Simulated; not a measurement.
A series of calculations on Al2H4O2F2

## 1. Relaxation

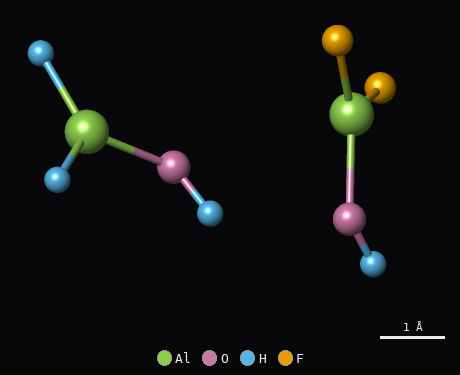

Starting structure of Al₂H₄O₂F₂. Style: ball-and-stick. Shown at a tilt.

The run was meant to prepare an end point of a later path (reaction) calculation, from a guessed geometry; whether the relaxed structure still is that end point isn't judged here.

Theory: RHF/def2-SVP.

Input file:
```yaml
crystal:
  periodic: [false, false, false]
  atoms:
    - { symbol: Al, position_ang: [-0.135922, -0.185604, -0.12513] }
    - { symbol: O, position_ang: [-0.557048, -0.905286, 1.395474] }
    - { symbol: H, position_ang: [-1.373981, -1.340408, 1.575668] }
    - { symbol: F, position_ang: [1.441046, 0.084585, -0.473851] }
    - { symbol: F, position_ang: [-1.260417, 0.035636, -1.29521] }
    - { symbol: O, position_ang: [-0.052805, 1.911136, 1.961668] }
    - { symbol: Al, position_ang: [1.077655, 3.065278, 2.512613] }
    - { symbol: H, position_ang: [1.84229, 2.803301, 3.862607] }
    - { symbol: H, position_ang: [1.261339, 4.345882, 1.626707] }
    - { symbol: H, position_ang: [-0.265657, 1.058681, 2.373754] }
basis:
  gaussian: { orbitals: def2-SVP }
hamiltonian:
  xc: hf
relax:
  f_tol: 0.03
  max_steps: 50
```

Launched with:
```bash
dft run input.yaml --threads 2 --pin off --max-ram 3072MiB --backend cpu --events-out ev --progress --plain --runs-dir out
```

Q: What does the optimiser find from here?

A: The atom that moves furthest after the best rigid fit is F4 (1.48 Å). Largest moves by element: F 1.48 Å, H 1.34 Å, Al 0.98 Å, O 0.49 Å. Among the contacts that change: F4–Al7 4.235 → 1.845 Å, Al1–Al7 4.359 → 2.831 Å, Al1–O6 2.959 → 1.823 Å, O6–Al7 1.707 → 1.874 Å. New bonds form, among them: Al1–O6 (2.96 → 1.82 Å), F4–Al7 (4.24 → 1.84 Å). Bond angles that change, for instance: F4–Al1–F5 119.1° → 108.6°, Al1–O2–H3 124.7° → 132.8°, O6–Al7–H8 119.1° → 111.7°. Over 20 accepted moves (21 points after the start) the energy falls by 53.1 kcal/mol. The largest force component goes from 1.6 to 0.0062 eV/Å. The line search rejected the trial step at point 14 of the run, counted from 0.

Step by step:

```
step  E − E(0), kcal/mol  largest force component, eV/Å      note
   0                0.00                         1.6182          
   1               -5.33                         1.2521          
   2              -13.68                         1.3973          
   3              -21.02                         0.7656          
   4              -23.88                         0.7197          
   5              -25.98                         0.8816          
   6              -27.78                         0.4250          
   7              -29.25                         0.4492          
   8              -31.91                         0.3190          
   9              -36.03                         0.4891          
  10              -43.02                         0.5767          
  11              -48.46                         0.6187          
  12              -50.02                         0.9589          
  13              -51.49                         0.7795          
  14              -50.30                         1.2714  rejected
  15              -52.55                         0.2870          
  16              -52.83                         0.0840          
  17              -52.91                         0.4817          
  18              -53.05                         0.0560          
  19              -53.06                         0.0326          
  20              -53.06                         0.0302          
  21              -53.06                         0.0062
```

The structure at the end:

```xyz
10

Al   -0.2786    0.3495    0.6817
O    -0.4463   -1.1411    1.4298
H    -0.6495   -1.9990    1.1051
F     1.4045    0.9932    0.6917
F    -0.9457    0.6424   -0.7996
O    -0.4910    1.7467    1.8329
Al    1.2570    2.4210    1.8506
H     1.9871    2.1080    3.2057
H     1.3831    3.7731    1.0626
H    -1.2441    1.9794    2.3539
```

The end point in the same view:

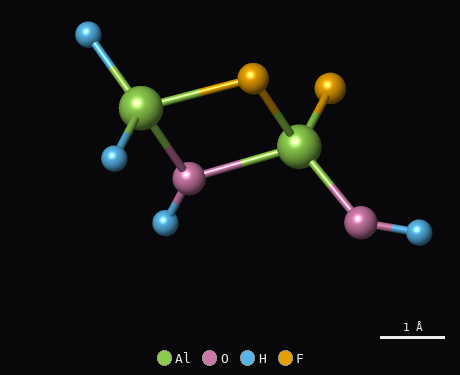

Limits of the set-up: the start holds two separate molecules, 2.2 Å apart at their closest, whose relative position is a soft coordinate and is computed without a dispersion correction; Hartree-Fock leaves out electron correlation.

## 2. Relaxation

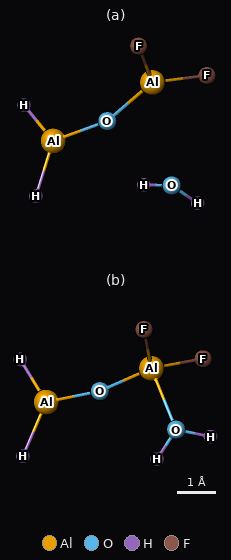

The structure of Al2H4O2F2 before (top) and after (bottom) a relaxation, at one scale.

A ball-and-stick model, seen at a tilt.

The run was meant to prepare an end point of a later path (reaction) calculation, from a guessed geometry; whether the relaxed structure still is that end point isn't judged here.

These are results of RHF/def2-SVP, not measurements.

Input file:
```yaml
crystal:
  periodic: [false, false, false]
  atoms:
    - { symbol: Al, position_ang: [0.076114, 0.702285, -0.224283] }
    - { symbol: O, position_ang: [-0.352125, -0.952694, 2.191861] }
    - { symbol: H, position_ang: [-1.249219, -1.09237, 2.455508] }
    - { symbol: F, position_ang: [1.319549, 0.094595, -1.102558] }
    - { symbol: F, position_ang: [-1.447589, 0.524123, -0.805673] }
    - { symbol: O, position_ang: [0.379478, 1.69872, 1.157088] }
    - { symbol: Al, position_ang: [0.980651, 2.94351, 2.133533] }
    - { symbol: H, position_ang: [1.207528, 2.614746, 3.663231] }
    - { symbol: H, position_ang: [1.20492, 4.375179, 1.509965] }
    - { symbol: H, position_ang: [-0.142807, -0.034894, 2.435626] }
basis:
  gaussian: { orbitals: def2-SVP }
hamiltonian:
  xc: hf
relax:
  f_tol: 0.03
  max_steps: 50
output:
  orbitals: {}
```

Run as
```bash
dft run input.yaml --threads 2 --pin off --max-ram 3072MiB --backend cpu --events-out ev --progress --plain --runs-dir out
```

Question: What changed between the two?

Answer: The energy falls by 24.2 kcal/mol in 11 accepted moves (13 points after the start). The largest force component goes from 1.7 to 0.026 eV/Å. The line search rejected the trial steps at points 8, 12 of the run, counted from 0. The forces were under the threshold at step 11 (counted from 0), but the run went on from there. The largest move after the best rigid fit is that of H3, 0.94 Å. By element the largest moves are H 0.94 Å, O 0.57 Å, Al 0.56 Å, F 0.52 Å. Among the contacts that change: Al1–O2 2.960 → 1.957 Å, Al1–O6 1.730 → 1.688 Å, O2–H10 0.972 → 0.950 Å, Al1–F4 1.639 → 1.656 Å. New bonds form, among them: Al1–O2 (2.96 → 1.96 Å). Bond angles that change, for instance: Al1–O6–Al7 161.2° → 168.8°, F4–Al1–F5 118.3° → 114.5°, H3–O2–H10 105.9° → 109.5°.

Limits of the set-up: the start holds two separate molecules, 2.2 Å apart at their closest, whose relative position is a soft coordinate and is computed without a dispersion correction; Hartree-Fock leaves out electron correlation.

## 3. Path

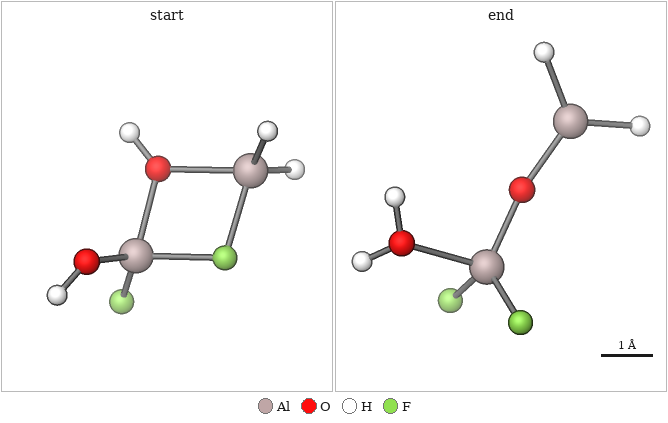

The two relaxed end points of a path for Al₂H₄O₂F₂. The picture is a ball-and-stick view, seen from a free direction.

All numbers below come from RHF/def2-SVP.

Settings: 5 movable images; climbing image; force threshold 0.05 eV/Å; iteration limit 60.

Start:
```xyz
10

Al   -0.3294    0.3821    0.6847
O    -0.3786   -1.1613    1.3366
H    -0.5950   -2.0007    0.9742
F     1.3287    1.0770    0.5616
F    -1.1604    0.7555   -0.6920
O    -0.4494    1.6887    1.9500
Al    1.2734    2.4157    1.8298
H     2.1538    2.0330    3.0731
H     1.2802    3.8224    1.1327
H    -1.1468    1.8607    2.5637
```

End:
```xyz
10

Al    0.0422    0.5725    0.2990
O    -0.5718   -0.7780    1.5748
H    -1.4333   -1.1466    1.4105
F     1.1798   -0.2327   -0.5947
F    -1.4358    0.7313   -0.4489
O     0.5570    1.7685    1.3739
Al    1.1875    3.1053    2.1754
H     1.2718    3.0443    3.7522
H     1.6682    4.3740    1.3749
H    -0.4890   -0.5654    2.4971
```

### What barrier does the band find between them, and by what path?

The highest point, image 3, lies 1.87 eV above the start and 0.90 eV above the end; the end is at +0.97 eV relative to the start. Breaking: F4–Al7 (1.84 → 4.19 at the top → 4.34 Å), O6–H10 (0.94 → 1.21 at the top → 2.79 Å). Forming: O2–H10 (3.35 → 1.21 at the top → 0.95 Å). The band is converged. At the top, the vibrational analysis gives one imaginary mode (1620i cm⁻¹), as a transition state must have.

Energies of the converged images:

```json
{"image": "0", "path (Å)": "0.00", "E (eV)": "0.000"}
{"image": "1", "path (Å)": "1.50", "E (eV)": "0.539"}
{"image": "2", "path (Å)": "3.00", "E (eV)": "1.096"}
{"image": "3", "path (Å)": "4.50", "E (eV)": "1.871"}
{"image": "4", "path (Å)": "5.04", "E (eV)": "1.212"}
{"image": "5", "path (Å)": "5.57", "E (eV)": "1.007"}
{"image": "6", "path (Å)": "6.11", "E (eV)": "0.967"}
```

The geometry at the top of the path:

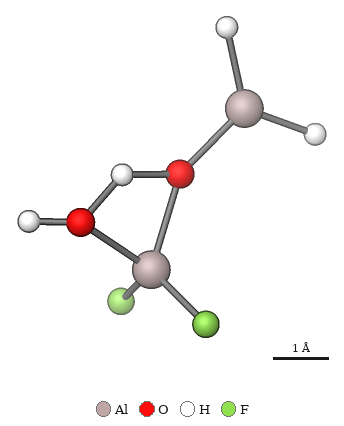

Limits of the set-up: Hartree-Fock leaves out electron correlation.

Time and hardware: 4 timed runs behind this needed 22 s to 2.8 min of wall time each, on 2 threads of Arm Neoverse V1. The hosts were shared with other jobs. The program was a development build.
